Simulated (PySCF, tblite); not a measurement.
# C3H7NO: protonation, NMR shifts, electronic excitations, part 4 of 4

tblite 0.8.0 and PySCF 2.14.0. Atoms count from 0. The steps go on from the part before.

## (24) Electronic excitations (C₃H₈NO+, C[N+](C)=CO): TDDFT CAM-B3LYP/def2-SVPD

Job settings and geometry (Å):

```
{"job": {"kind": "uv", "xc": "CAM-B3LYP", "basis": "def2-SVPD", "nstates": 6, "ntriplets": 0}, "charge": 1, "multiplicity": 1}
C      1.313395     0.142985     0.165729
N     -0.126613     0.112551    -0.070790
C     -0.818697    -1.138229     0.228811
C     -0.742969     1.152494    -0.526362
O     -2.018232     1.129013    -0.737008
H      1.723653     1.126386    -0.093407
H      1.509666    -0.067162     1.226468
H      1.796812    -0.628491    -0.449929
H     -1.887181    -1.044694     0.011860
H     -0.381864    -1.939584    -0.383878
H     -0.672685    -1.377905     1.291605
H     -0.162601     2.060944    -0.732282
H     -2.361763     1.968985    -1.078773
```

Method: TDDFT CAM-B3LYP/def2-SVPD, vertical, gas phase, core orbitals frozen in the response.

The program printed:

```text
coarse grid: 10368 points
cycle   1  E = -248.4523572845  dE =  1.004e+00  |g| = 5.803e-01  |ddm| = 4.876e+00
cycle   2  E = -248.4233482171  dE =  2.901e-02  |g| = 7.458e-01  |ddm| = 1.148e+00
cycle   3  E = -248.5250993932  dE = -1.018e-01  |g| = 8.998e-02  |ddm| = 6.084e-01
cycle   4  E = -248.5263635905  dE = -1.264e-03  |g| = 4.133e-02  |ddm| = 1.208e-01
cycle   5  E = -248.5267147172  dE = -3.511e-04  |g| = 1.162e-02  |ddm| = 5.086e-02
cycle   6  E = -248.5267407378  dE = -2.602e-05  |g| = 2.891e-03  |ddm| = 1.543e-02
cycle   7  E = -248.5267426037  dE = -1.866e-06  |g| = 5.733e-04  |ddm| = 3.835e-03
final grid: 98800 points
cycle   8  E = -248.5741411495  dE = -2.825e-05  |g| = 2.829e-03  |ddm| = 5.162e-02
cycle   9  E = -248.5741419020  dE = -7.525e-07  |g| = 2.342e-03  |ddm| = 8.731e-03
cycle  10  E = -248.5741432061  dE = -1.304e-06  |g| = 3.889e-04  |ddm| = 3.136e-03
cycle  11  E = -248.5741432310  dE = -2.497e-08  |g| = 2.096e-04  |ddm| = 5.782e-04
cycle  12  E = -248.5741432400  dE = -8.970e-09  |g| = 4.685e-05  |ddm| = 2.238e-04
cycle  13  E = -248.5741432404  dE = -4.125e-10  |g| = 1.123e-05  |ddm| = 5.132e-05
converged SCF energy = -248.5741432404

Static polarisability (au): isotropic 46.289, principal 34.184 45.577 59.106

Singlet excitations
state   eV       nm        f      main configurations
  1   7.2457    171.1   0.35548   H->L 0.97
  2   8.3623    148.3   0.00237   H->L+1 0.73, H-1->L 0.12, H-4->L 0.10
  3   8.4569    146.6   0.00402   H-1->L 0.43, H-4->L 0.31, H->L+1 0.22
  4   8.9730    138.2   0.00003   H-4->L 0.52, H-1->L 0.43
  5   9.3917    132.0   0.00005   H-3->L 0.87
  6   9.4075    131.8   0.02016   H->L+2 0.82
```

Wall time 8.9 s (1 thread of AMD EPYC 9R45, shared host); peak memory 0.79 GiB.

Frontier orbitals and where they lie:

```csv
orbital,eV,atoms
HOMO−3,-18.21,"C0 32 %, H5 14 %, C2 10 %"
HOMO−2,-17.89,"C2 28 %, C0 23 %, H10 11 %"
HOMO−1,-17.50,"C2 32 %, H8 18 %, C0 16 %"
HOMO,-15.22,"N1 34 %, O4 20 %, C3 11 %"
LUMO,-5.05,"C3 41 %, N1 26 %, O4 17 %"
LUMO+1,-3.64,"O4 31 %, H12 22 %, C3 21 %"
LUMO+2,-2.62,"C0 25 %, O4 11 %, C2 9 %"
```

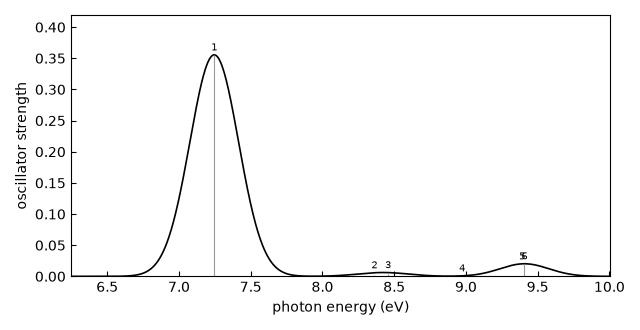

Absorption spectrum from the 6 singlet states computed; above the last one it falls off for lack of states. Lines are broadened to a width of 0.40 eV (Gaussian).

Further results of this job:

```
           property  computed
polarisability (Å³)      6.86
 HOMO–LUMO gap (eV)     10.17
      −ε(HOMO) (eV)     15.22
```

## (25) NMR shifts (C₃H₈NO+, C[NH+](C)C=O): GIAO PBE0/pcSseg-1

Job settings and geometry (Å):

```
{"job": {"kind": "nmr", "xc": "PBE0", "basis": "pcSseg-1", "pop": false}, "charge": 1, "multiplicity": 1}
C      1.330872     0.046204     0.246960
N     -0.145336     0.259671     0.345143
C     -0.931393    -1.003507     0.300505
C     -0.590234     1.247628    -0.731813
O     -1.385746     0.930065    -1.531108
H      1.845132     1.015644     0.284339
H      1.654252    -0.577144     1.089455
H      1.547531    -0.462079    -0.701302
H     -1.997637    -0.768192     0.397109
H     -0.752820    -1.495351    -0.662771
H     -0.600897    -1.644819     1.125968
H     -0.061431     2.218851    -0.636035
H     -0.329614     0.727360     1.244914
```

Level: GIAO PBE0/pcSseg-1 NMR shielding, non-relativistic, gas phase.

The program printed:

```text
coarse grid: 10368 points
cycle   1  E = -248.3187205761  dE =  8.780e-01  |g| = 8.582e-01  |ddm| = 2.889e+00
cycle   2  E = -247.6240736575  dE =  6.946e-01  |g| = 2.099e+00  |ddm| = 1.993e+00
cycle   3  E = -248.4751563613  dE = -8.511e-01  |g| = 7.178e-02  |ddm| = 1.446e+00
cycle   4  E = -248.4755951568  dE = -4.388e-04  |g| = 6.340e-02  |ddm| = 8.625e-02
cycle   5  E = -248.4763702104  dE = -7.751e-04  |g| = 1.119e-02  |ddm| = 3.807e-02
cycle   6  E = -248.4763910510  dE = -2.084e-05  |g| = 4.426e-03  |ddm| = 8.420e-03
cycle   7  E = -248.4763948241  dE = -3.773e-06  |g| = 1.139e-03  |ddm| = 2.747e-03
final grid: 98800 points
cycle   8  E = -248.5143275688  dE = -8.844e-06  |g| = 1.343e-02  |ddm| = 1.988e-02
cycle   9  E = -248.5142368337  dE =  9.074e-05  |g| = 2.592e-02  |ddm| = 2.189e-02
cycle  10  E = -248.5143617911  dE = -1.250e-04  |g| = 2.753e-03  |ddm| = 1.518e-02
cycle  11  E = -248.5143634011  dE = -1.610e-06  |g| = 1.446e-04  |ddm| = 1.647e-03
cycle  12  E = -248.5143634053  dE = -4.159e-09  |g| = 5.503e-05  |ddm| = 1.603e-04
cycle  13  E = -248.5143634059  dE = -6.469e-10  |g| = 1.443e-05  |ddm| = 4.835e-05
converged SCF energy = -248.5143634059

GIAO shielding tensors (ppm)
atom      isotropic    diamagn.    paramagn.     s11        s22        s33       span
  0 C      145.356     249.921    -104.565    122.572    128.815    184.683     62.111
  1 N      155.997     328.737    -172.740    112.643    148.594    206.754     94.111
  2 C      146.495     249.526    -103.031    123.572    134.328    181.584     58.012
  3 C       22.880     249.860    -226.980    -99.893     65.795    102.739    202.633
  4 O     -283.447     396.124    -679.571   -705.542   -459.035    314.236   1019.777
  5 H       27.816      28.984      -1.168     23.846     25.389     34.214     10.368
  6 H       27.819      28.974      -1.155     23.862     25.792     33.805      9.943
  7 H       28.447      29.713      -1.266     24.405     26.610     34.326      9.922
  8 H       27.823      28.936      -1.113     23.865     24.954     34.651     10.786
  9 H       28.067      30.003      -1.936     24.988     25.448     33.764      8.776
 10 H       28.108      29.143      -1.035     23.875     26.467     33.982     10.107
 11 H       22.827      26.698      -3.872     19.664     23.095     25.721      6.058
 12 H       26.829      32.963      -6.134     20.447     25.143     34.896     14.448
```

Wall time 5.5 s (1 thread of AMD EPYC 9R45, shared host); peak memory 0.62 GiB.

The references, computed at this level on geometries of the same kind, shield at (ppm): 1H TMS 31.27, 13C TMS 184.4, 15N NH3 265.7, 17O H2O 334.6. Their shielding less the atom's gives the shift. The references are single molecules in the gas phase, so shifts against H2O, NH3, PH3, H3PO4 or CFCl3 are not on the usual liquid scales and can be off by tens of ppm. Atoms listed in one row are averaged.

```
                  atoms                           environment  σ (ppm)  δ (ppm)
                     C3              carbon bonded to N, O, H     22.9    161.5
                 C0, C2               carbon bonded to N, 3 H    145.9     38.5
                    H11   hydrogen on a carbon bonded to N, O    22.83     8.44
                    H12  hydrogen on a nitrogen bonded to 3 C    26.83     4.44
H5, H6, H7, H8, H9, H10      hydrogen on a carbon bonded to N    28.01     3.25
                     N1             nitrogen bonded to 3 C, H    156.0    109.7
                     O4                    oxygen bonded to C   -283.4    618.0
```

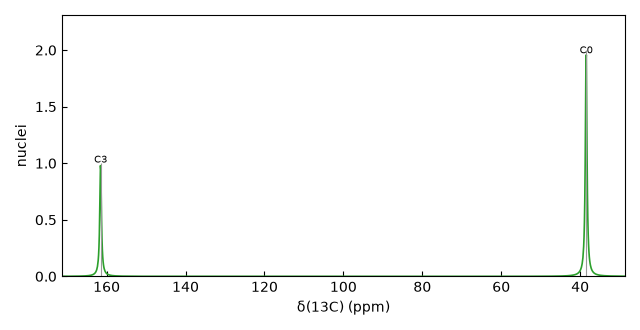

13C lines at the computed shifts, without couplings. Lines are broadened to a width of 0.49 ppm (Lorentzian).

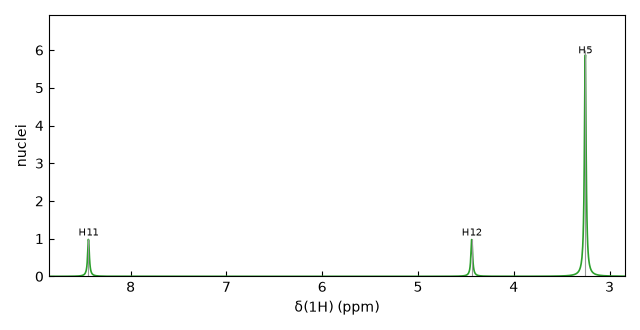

1H lines at the computed shifts, without couplings. Lines are broadened to a width of 0.02 ppm (Lorentzian).

## (26) Electronic excitations (C3H8NO+, C[NH+](C)C=O): TDDFT CAM-B3LYP/def2-SVPD

The job, as its differences from that of step 25:

```diff
@@ -1,2 +1,2 @@
-{"job": {"kind": "nmr", "xc": "PBE0", "basis": "pcSseg-1", "pop": false}, "charge": 1, "multiplicity": 1}
+{"job": {"kind": "uv", "xc": "CAM-B3LYP", "basis": "def2-SVPD", "nstates": 6, "ntriplets": 0}, "charge": 1, "multiplicity": 1}
 C      1.330872     0.046204     0.246960
```

Method: TDDFT CAM-B3LYP/def2-SVPD, vertical, gas phase, core orbitals frozen in the response.

The program printed:

```text
coarse grid: 10368 points
cycle   1  E = -248.3080724627  dE =  9.644e-01  |g| = 8.963e-01  |ddm| = 4.919e+00
cycle   2  E = -247.8978831624  dE =  4.102e-01  |g| = 1.777e+00  |ddm| = 2.531e+00
cycle   3  E = -248.4915164005  dE = -5.936e-01  |g| = 6.262e-02  |ddm| = 1.637e+00
cycle   4  E = -248.4922721916  dE = -7.558e-04  |g| = 4.369e-02  |ddm| = 1.756e-01
cycle   5  E = -248.4926344793  dE = -3.623e-04  |g| = 1.072e-02  |ddm| = 5.269e-02
cycle   6  E = -248.4926623736  dE = -2.789e-05  |g| = 3.805e-03  |ddm| = 1.994e-02
cycle   7  E = -248.4926663406  dE = -3.967e-06  |g| = 9.386e-04  |ddm| = 8.601e-03
final grid: 98800 points
cycle   8  E = -248.5410866118  dE = -2.986e-05  |g| = 3.884e-03  |ddm| = 7.365e-02
cycle   9  E = -248.5410848049  dE =  1.807e-06  |g| = 5.224e-03  |ddm| = 1.234e-02
cycle  10  E = -248.5410898979  dE = -5.093e-06  |g| = 8.417e-04  |ddm| = 5.033e-03
cycle  11  E = -248.5410900380  dE = -1.401e-07  |g| = 1.816e-04  |ddm| = 1.037e-03
cycle  12  E = -248.5410900452  dE = -7.199e-09  |g| = 3.480e-05  |ddm| = 3.207e-04
cycle  13  E = -248.5410900454  dE = -2.592e-10  |g| = 1.399e-05  |ddm| = 6.027e-05
converged SCF energy = -248.5410900454

Static polarisability (au): isotropic 43.746, principal 37.050 45.213 48.976

Singlet excitations
state   eV       nm        f      main configurations
  1   5.0165    247.2   0.00068   H->L 0.97
  2   8.7627    141.5   0.00368   H->L+1 0.92
  3   9.1327    135.8   0.00135   H-2->L 0.56, H-1->L 0.12, H-6->L 0.12
  4   9.2224    134.4   0.00223   H-1->L 0.84, H-2->L 0.14
  5   9.5438    129.9   0.03104   H-3->L 0.83
  6   9.6527    128.4   0.02468   H-6->L 0.36, H-4->L 0.27, H-2->L 0.19
```

It took 10 s on 1 thread of AMD EPYC 9R45, shared host; peak memory 0.79 GiB.

Frontier orbitals and where they lie:

| orbital | eV | atoms |
| --- | --- | --- |
| HOMO−3 | -18.61 | C0 24 %, C2 15 %, N1 12 % |
| HOMO−2 | -18.27 | C2 36 %, H9 16 %, H10 12 % |
| HOMO−1 | -18.08 | C2 37 %, H8 20 %, C0 15 % |
| HOMO | -15.77 | O4 60 %, N1 13 %, C3 13 % |
| LUMO | -5.52 | C3 41 %, O4 37 %, N1 7 % |
| LUMO+1 | -3.88 | H12 31 %, N1 14 %, C0 11 % |
| LUMO+2 | -2.55 | H11 25 %, H5 15 %, C3 10 % |

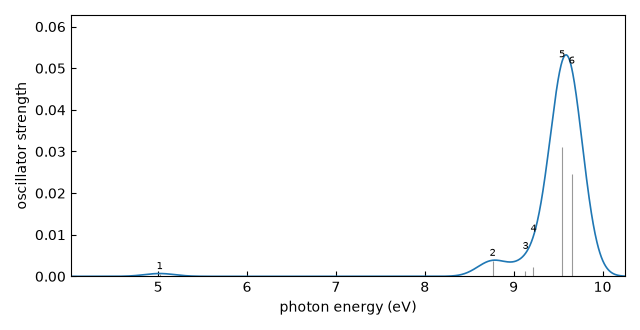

Absorption spectrum from the 6 singlet states computed; above the last one it falls off for lack of states. Lines are broadened to a width of 0.40 eV (Gaussian).

Further results of this job:

| property | computed |
| --- | --- |
| polarisability (Å³) | 6.48 |
| HOMO–LUMO gap (eV) | 10.25 |
| −ε(HOMO) (eV) | 15.77 |

## (27) Spectra of the species

Job settings and geometry (Å):

```
{"job": {"kind": "pa", "geom": {"xc": "PBE0", "basis": "def2-SVP", "d3": "d3bj", "grid": 1}, "hess": 1, "level": {"xc": "wB97X", "basis": "def2-TZVP", "d3": "d3bj", "solvents": ["dimethylsulfoxide"]}, "spectra": true}, "charge": 0, "multiplicity": 1}
C      1.343355     0.128060     0.192648
N     -0.070336     0.127153    -0.056131
C     -0.809815    -1.078438     0.210672
C     -0.714736     1.223959    -0.539335
O     -1.898056     1.298780    -0.776678
H      1.762603     1.113531    -0.057450
H      1.566950    -0.081523     1.253471
H      1.862067    -0.631556    -0.418463
H     -1.861843    -0.891589    -0.040446
H     -0.433509    -1.917889    -0.398944
H     -0.734238    -1.363352     1.274103
H     -0.010611     2.077160    -0.698535
```

The program printed:

```text
nmr CN(C)C=O +0: GIAO PBE0/pcSseg-1 NMR shielding, non-relativistic, gas phase
uv CN(C)C=O +0: TDDFT CAM-B3LYP/def2-SVPD, vertical, gas phase, core orbitals frozen in the response
nmr C[N+](C)=CO +1: GIAO PBE0/pcSseg-1 NMR shielding, non-relativistic, gas phase
uv C[N+](C)=CO +1: TDDFT CAM-B3LYP/def2-SVPD, vertical, gas phase, core orbitals frozen in the response
nmr C[NH+](C)C=O +1: GIAO PBE0/pcSseg-1 NMR shielding, non-relativistic, gas phase
uv C[NH+](C)C=O +1: TDDFT CAM-B3LYP/def2-SVPD, vertical, gas phase, core orbitals frozen in the response
```

Run time: 44 s. Hardware: 1 thread of AMD EPYC 9R45, shared host; peak memory 0.79 GiB.

This step only lists the spectra that were run on the species above.

## (28) Single point (C3H7NO): BLYP-D3(BJ)/6-31+G*

Geometry: PBE0-D3(BJ)/def2-SVP.

The job, as its differences from that of step 27:

```diff
@@ -1,2 +1,2 @@
-{"job": {"kind": "pa", "geom": {"xc": "PBE0", "basis": "def2-SVP", "d3": "d3bj", "grid": 1}, "hess": 1, "level": {"xc": "wB97X", "basis": "def2-TZVP", "d3": "d3bj", "solvents": ["dimethylsulfoxide"]}, "spectra": true}, "charge": 0, "multiplicity": 1}
+{"job": {"kind": "sp", "xc": "BLYP", "basis": "6-31+G*", "d3": "d3bj", "grid": 1}, "charge": 0, "multiplicity": 1}
 C      1.343355     0.128060     0.192648
```

The program printed:

```text
final grid: 43144 points
cycle   1  E = -248.2627279445  dE =  5.828e-01  |g| = 8.977e-01  |ddm| = 3.149e+00
cycle   2  E = -245.7856292878  dE =  2.477e+00  |g| = 2.960e+00  |ddm| = 1.037e+01
cycle   3  E = -248.3924492982  dE = -2.607e+00  |g| = 4.006e-01  |ddm| = 1.022e+01
cycle   4  E = -248.4136344466  dE = -2.119e-02  |g| = 3.074e-01  |ddm| = 7.447e-01
cycle   5  E = -248.4350121899  dE = -2.138e-02  |g| = 9.806e-02  |ddm| = 3.370e-01
cycle   6  E = -248.4369202310  dE = -1.908e-03  |g| = 2.536e-02  |ddm| = 9.958e-02
cycle   7  E = -248.4370664548  dE = -1.462e-04  |g| = 2.746e-03  |ddm| = 2.524e-02
cycle   8  E = -248.4370681225  dE = -1.668e-06  |g| = 1.017e-03  |ddm| = 5.158e-03
cycle   9  E = -248.4370683684  dE = -2.459e-07  |g| = 3.118e-04  |ddm| = 1.615e-03
cycle  10  E = -248.4370683924  dE = -2.396e-08  |g| = 9.071e-05  |ddm| = 5.176e-04
cycle  11  E = -248.4370683948  dE = -2.413e-09  |g| = 1.065e-05  |ddm| = 1.484e-04
converged SCF energy = -248.4370683948
```

Run time: 3.5 s. Hardware: 1 thread of AMD EPYC 9R45, shared host.

## (29) Single point (C3H8NO+, C[N+](C)=CO): BLYP-D3(BJ)/6-31+G*

Geometry: PBE0-D3(BJ)/def2-SVP.

Job settings and geometry (Å):

```
{"job": {"kind": "sp", "xc": "BLYP", "basis": "6-31+G*", "d3": "d3bj", "grid": 1}, "charge": 1, "multiplicity": 1}
C      1.313395     0.142985     0.165729
N     -0.126613     0.112551    -0.070790
C     -0.818697    -1.138229     0.228811
C     -0.742969     1.152494    -0.526362
O     -2.018232     1.129013    -0.737008
H      1.723653     1.126386    -0.093407
H      1.509666    -0.067162     1.226468
H      1.796812    -0.628491    -0.449929
H     -1.887181    -1.044694     0.011860
H     -0.381864    -1.939584    -0.383878
H     -0.672685    -1.377905     1.291605
H     -0.162601     2.060944    -0.732282
H     -2.361763     1.968985    -1.078773
```

The program printed:

```text
final grid: 45616 points
cycle   1  E = -248.6914752125  dE =  7.940e-01  |g| = 6.519e-01  |ddm| = 3.199e+00
cycle   2  E = -248.2884987141  dE =  4.030e-01  |g| = 1.562e+00  |ddm| = 1.900e+00
cycle   3  E = -248.7537430976  dE = -4.652e-01  |g| = 2.974e-01  |ddm| = 1.497e+00
cycle   4  E = -248.7724629239  dE = -1.872e-02  |g| = 1.418e-01  |ddm| = 3.892e-01
cycle   5  E = -248.7767929849  dE = -4.330e-03  |g| = 3.941e-02  |ddm| = 1.296e-01
cycle   6  E = -248.7771121563  dE = -3.192e-04  |g| = 1.030e-02  |ddm| = 3.258e-02
cycle   7  E = -248.7771348387  dE = -2.268e-05  |g| = 2.243e-03  |ddm| = 9.789e-03
cycle   8  E = -248.7771359872  dE = -1.149e-06  |g| = 5.438e-04  |ddm| = 3.016e-03
cycle   9  E = -248.7771360677  dE = -8.053e-08  |g| = 5.373e-05  |ddm| = 7.252e-04
cycle  10  E = -248.7771360684  dE = -6.555e-10  |g| = 1.193e-05  |ddm| = 6.735e-05
converged SCF energy = -248.7771360684
```

It took 3.4 s on 1 thread of AMD EPYC 9R45, shared host.

## (30) Single point (C3H8NO+, C[NH+](C)C=O): BLYP-D3(BJ)/6-31+G*

Geometry: PBE0-D3(BJ)/def2-SVP.

Job settings and geometry (Å):

```
{"job": {"kind": "sp", "xc": "BLYP", "basis": "6-31+G*", "d3": "d3bj", "grid": 1}, "charge": 1, "multiplicity": 1}
C      1.330872     0.046204     0.246960
N     -0.145336     0.259671     0.345143
C     -0.931393    -1.003507     0.300505
C     -0.590234     1.247628    -0.731813
O     -1.385746     0.930065    -1.531108
H      1.845132     1.015644     0.284339
H      1.654252    -0.577144     1.089455
H      1.547531    -0.462079    -0.701302
H     -1.997637    -0.768192     0.397109
H     -0.752820    -1.495351    -0.662771
H     -0.600897    -1.644819     1.125968
H     -0.061431     2.218851    -0.636035
H     -0.329614     0.727360     1.244914
```

The program printed:

```text
final grid: 45616 points
cycle   1  E = -248.5792162883  dE =  7.729e-01  |g| = 8.999e-01  |ddm| = 3.140e+00
cycle   2  E = -246.9223703338  dE =  1.657e+00  |g| = 2.904e+00  |ddm| = 4.137e+00
cycle   3  E = -248.7440615371  dE = -1.822e+00  |g| = 1.874e-01  |ddm| = 3.443e+00
cycle   4  E = -248.7482230147  dE = -4.161e-03  |g| = 1.460e-01  |ddm| = 3.242e-01
cycle   5  E = -248.7534803837  dE = -5.257e-03  |g| = 1.642e-02  |ddm| = 1.380e-01
cycle   6  E = -248.7535369521  dE = -5.657e-05  |g| = 5.681e-03  |ddm| = 1.907e-02
cycle   7  E = -248.7535432377  dE = -6.286e-06  |g| = 2.316e-03  |ddm| = 5.519e-03
cycle   8  E = -248.7535441952  dE = -9.575e-07  |g| = 7.604e-04  |ddm| = 2.041e-03
cycle   9  E = -248.7535443296  dE = -1.343e-07  |g| = 1.273e-04  |ddm| = 9.207e-04
cycle  10  E = -248.7535443325  dE = -2.932e-09  |g| = 3.385e-05  |ddm| = 1.462e-04
converged SCF energy = -248.7535443325
```

Run time: 3.5 s. Hardware: 1 thread of AMD EPYC 9R45, shared host.

## (31) Protonation: BLYP-D3(BJ)/6-31+G*

This step combines the energies above: geometries from PBE0-D3(BJ)/def2-SVP, zero-point and thermal terms from PBE0-D3(BJ)/def2-SVP.

Job settings and geometry (Å):

```
{"job": {"kind": "pa", "geom": {"xc": "PBE0", "basis": "def2-SVP", "d3": "d3bj", "grid": 1}, "hess": 1, "level": {"xc": "BLYP", "basis": "6-31+G*", "d3": "d3bj", "grid": 1}}, "charge": 0, "multiplicity": 1}
C      1.343355     0.128060     0.192648
N     -0.070336     0.127153    -0.056131
C     -0.809815    -1.078438     0.210672
C     -0.714736     1.223959    -0.539335
O     -1.898056     1.298780    -0.776678
H      1.762603     1.113531    -0.057450
H      1.566950    -0.081523     1.253471
H      1.862067    -0.631556    -0.418463
H     -1.861843    -0.891589    -0.040446
H     -0.433509    -1.917889    -0.398944
H     -0.734238    -1.363352     1.274103
H     -0.010611     2.077160    -0.698535
```

Output (the driver's rows laid out field by field):

```text
protonation site by site, BLYP-D3(BJ)/6-31+G* // PBE0-D3(BJ)/def2-SVP

row 1
  formula                 C3H8NO
  charge                  1
  multiplicity            1
  smiles                  C[N+](C)=CO
  kept                    yes
  pieces                  1
  point_group             Cs
  atom                    4
  element                 O
  electronic              892.85
  enthalpy                862.46
  free_energy             831.13
  share_gas               1.0

row 2
  formula                 C3H8NO
  charge                  1
  multiplicity            1
  smiles                  C[NH+](C)C=O
  kept                    yes
  pieces                  1
  point_group             C1
  atom                    1
  element                 N
  electronic              830.91
  enthalpy                801.56
  free_energy             770.51
  share_gas               2.398e-11
```

Wall time 11 s (1 thread of AMD EPYC 9R45, shared host).

Energy given off on adding a proton (kJ/mol, gas phase, 298 K for the thermal columns):

```
site       product  electronic  enthalpy  free energy
  O4   C[N+](C)=CO       892.9     862.5        831.1
  N1  C[NH+](C)C=O       830.9     801.6        770.5
```

## (32) Outcome

This closing draws on all 4 parts.

```
                                                              quantity                        value
                             strongest single infrared mode (GFN2-xTB)        1761 cm⁻¹, 686 km/mol
                                          zero-point energy (GFN2-xTB)                62.2 kcal/mol
                                                           point group                           Cs
                                  rotational constants (main isotopes)         9.01, 4.22, 2.98 GHz
                    proton affinity (−ΔH), O4 (wB97X-D3(BJ)/def2-TZVP)                 891.3 kJ/mol
                    proton affinity (−ΔH), N1 (wB97X-D3(BJ)/def2-TZVP)                 822.8 kJ/mol
                                13C shifts against TMS (PBE0/pcSseg-1)        162.0, 35.9, 29.5 ppm
1H shifts against TMS (PBE0/pcSseg-1, means over atoms taken as alike)         7.69, 2.82, 2.73 ppm
                                15N shifts against NH3 (PBE0/pcSseg-1)                    122.6 ppm
                                17O shifts against H2O (PBE0/pcSseg-1)                    419.6 ppm
                                  lowest singlet (CAM-B3LYP/def2-SVPD)  5.77 eV (215 nm), f = 0.001
                              brightest single state of those computed  state 3, 6.97 eV, f = 0.228
                       proton affinity (−ΔH), O4 (BLYP-D3(BJ)/6-31+G*)                 862.5 kJ/mol
                       proton affinity (−ΔH), N1 (BLYP-D3(BJ)/6-31+G*)                 801.6 kJ/mol
```

In words: All 30 modes are real, so the xTB geometry is a minimum. The strongest single mode, at 1761 cm⁻¹, moves mainly C3 and O4. Unscaled tight-binding wavenumbers are off by several per cent, some by more. Its intensities can rank the bands wrongly. Over 2 steps the energy fell by 0.026 eV; of the close pairs, N1–C3 changed most, 1.343 to 1.361 Å (PBE0/def2-SVP). At wB97X-D3(BJ)/def2-TZVP the proton affinity (−ΔH) runs from 822.8 kJ/mol (N1) to 891.3 kJ/mol (O4). C3 (amide carbonyl carbon) lies farthest downfield among carbon, at 162.0 ppm; it is a carbonyl in resonance with an O or N lone pair, the region of acids, esters and amides. At PBE0/pcSseg-1: The widest tensor belongs to O4: span 688 ppm, with a paramagnetic part of -485 ppm. The lowest singlet, at 5.77 eV, is HOMO−1→LUMO+1 0.95 and is weak; of the 6 states computed, the strongest absorption comes from state 3 at 6.97 eV. At BLYP-D3(BJ)/6-31+G* the proton affinity (−ΔH) runs from 801.6 kJ/mol (N1) to 862.5 kJ/mol (O4).
